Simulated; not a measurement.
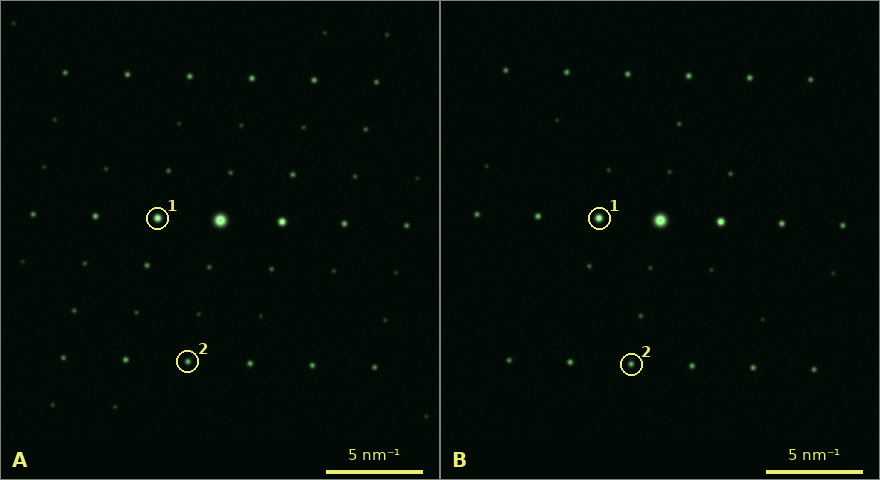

Kinematic electron diffraction patterns (200 kV, B = 0.5 Å², same scale) along [101] of the run's own cell, for the start and the end of one relaxation of La2SbN2 with the program, DFT, PAW plane waves, r2scan. k mesh 7×7×7. The start is a generated model structure, and the relaxation ends in the nearest stationary point of its symmetry, not necessarily the ground state. Spot 1 is -1 0 1 and spot 2 is 0 -3 0 in both.

Start structure:

```
CELL_PARAMETERS angstrom
0.00000 4.12766 0.00000
4.12766 0.00000 0.00000
2.06383 2.06383 -6.91681
ATOMIC_POSITIONS crystal
N 0.25000 0.75000 0.50000
N 0.75000 0.25000 0.50000
Sb 0.00000 0.00000 0.00000
La 0.34400 0.34400 0.31200
La 0.65600 0.65600 0.68800
```

**Which pattern belongs to the start structure, and which to the relaxed one?**

A is the start: its cell gives d(1) = 3.075 Å, d(2) = 1.318 Å and an angle of 79.0°. B is the relaxed structure, with d(1) = 3.139 Å (+2.1 %), d(2) = 1.304 Å (-1.1 %) and 80.4°.

**Name reflections whose intensity changes strongly on relaxation.**

2 2 -2 fades out of sight.

**Summarise the relaxation behind the change.**

The volume changed by +3.8 % to 24.45 Å³ an atom; with the mean shift removed, the atoms moved by up to 0.17 Å relative to the cell; the space group stayed I4/mmm (No. 139); the free energy fell by 48 meV an atom. Relaxed cell: a = 4.053 Å, b = 4.053 Å, c = 7.976 Å, α = 75.28°, β = 75.28°, γ = 90.00°.

Time and hardware: the run behind this (5 atoms in its input) took 2.5 min of wall time on 2 threads of Arm Neoverse V1. The command was `dft run input.yaml --threads 2 --pin off --max-ram 3584MiB --backend cpu --events-out ev --progress --plain --runs-dir out`. The host was shared, and the program was a development build.
